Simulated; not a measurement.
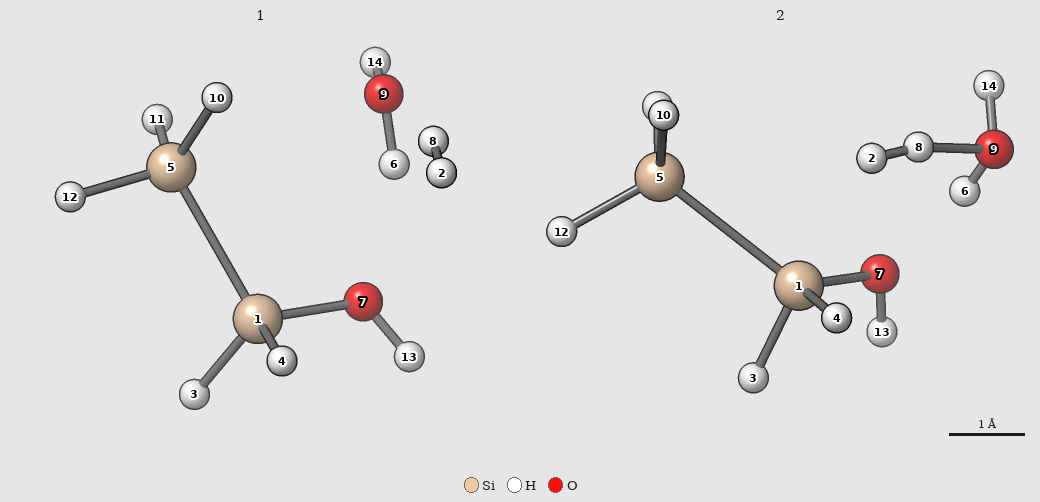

Two geometries of Si₂H₁₀O₂ (started from a transition state, displaced along its imaginary mode), drawn at one scale. One is the start of a relaxation, the other its converged end. A ball-and-stick model, seen at a tilt.

The calculation used RKS PBE0-D4/def2-TZVP. Settings: force threshold 0.005 eV/Å; at most 200 steps.

Which geometry has the lower energy?

Answer. Structure 1 is the relaxed one. The largest move after the best rigid fit is that of H2, 1.88 Å. Largest moves by element: H 1.88 Å, O 1.44 Å, Si 0.60 Å. Some distances before and after: Si1–H2 2.021 → 3.844 Å, H8–O9 1.385 → 2.586 Å, H6–O9 0.778 → 0.968 Å, Si1–Si5 2.375 → 2.340 Å. Bond angles that change, for instance: H3–Si1–O7 93.3° → 109.2°, Si5–Si1–O7 121.4° → 109.8°, H4–Si1–O7 119.5° → 109.7°. Among other motions, groups turn about Si1–O7 by about 60°. Over 59 accepted moves (63 points after the start) the energy falls by 297.3 kJ/mol. Largest force component: 17 eV/Å at the start, 0.0029 eV/Å at the end. The line search rejected the trial steps at points 17, 37, 53, 55 of the run, counted from 0.

A run of the PBE0-D4/def2-TZVP calculation behind this (14 atoms in its input) took 1.7 min of wall time on 8 threads of Arm Neoverse V1. Launch command: `dft run in.yaml --threads 8 --pin off --events-out ev --progress --plain --max-ram 19148MiB`. The host was shared with other jobs. The program was a development build.
